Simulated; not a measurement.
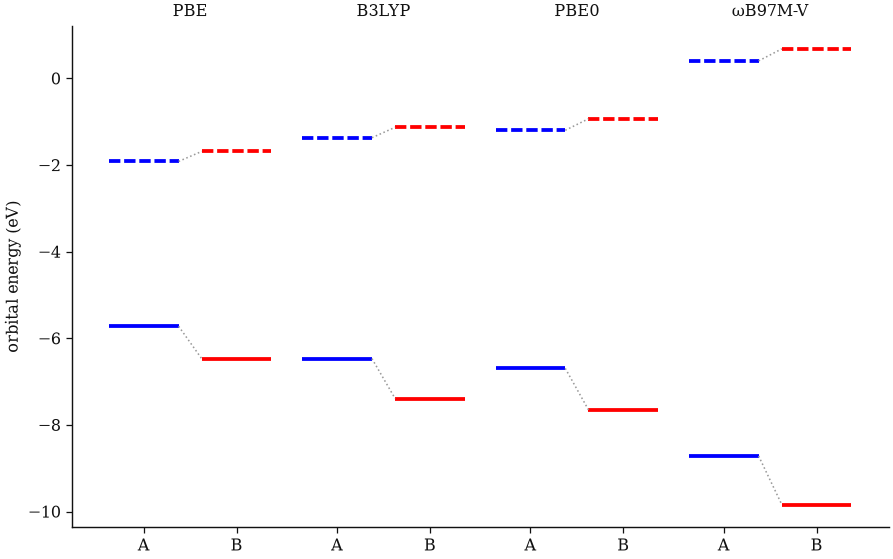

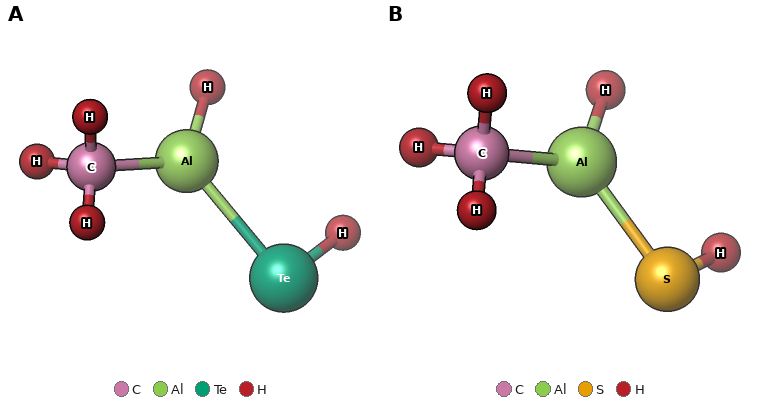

One change: A, CH₅AlTe (SMILES [CH3][AlH][TeH]), becomes B, CH₅AlS (SMILES [CH3][AlH][SH]). TeH on Al is replaced by SH. HOMO (solid) and LUMO (dashed) computed in def2-TZVPP at PBE0-D4/def2-TZVP geometries, both minima by their frequencies, gas phase. Empty levels above zero depend strongly on the basis.

> What does the change do to HOMO and LUMO?

PBE: the HOMO falls by 0.75 eV, the LUMO rises by 0.23 eV, and the separation goes from 3.81 to 4.79 eV. B3LYP: the HOMO falls by 0.92 eV, the LUMO rises by 0.24 eV, and the separation goes from 5.10 to 6.26 eV. PBE0: the HOMO falls by 0.96 eV, the LUMO rises by 0.27 eV, and the separation goes from 5.50 to 6.72 eV. ωB97M-V: the HOMO falls by 1.12 eV, the LUMO rises by 0.28 eV, and the separation goes from 9.12 to 10.52 eV.

> Do the functionals agree on the effect?

They agree on the direction for both levels; the HOMO shift lies between −1.12 and −0.75 eV and the LUMO shift between 0.23 and 0.28 eV, while the separations themselves differ by up to 5.7 eV between functionals.

Known limits of this run: core potentials past krypton; spin-orbit coupling is left out, and with Te it can shift these values.
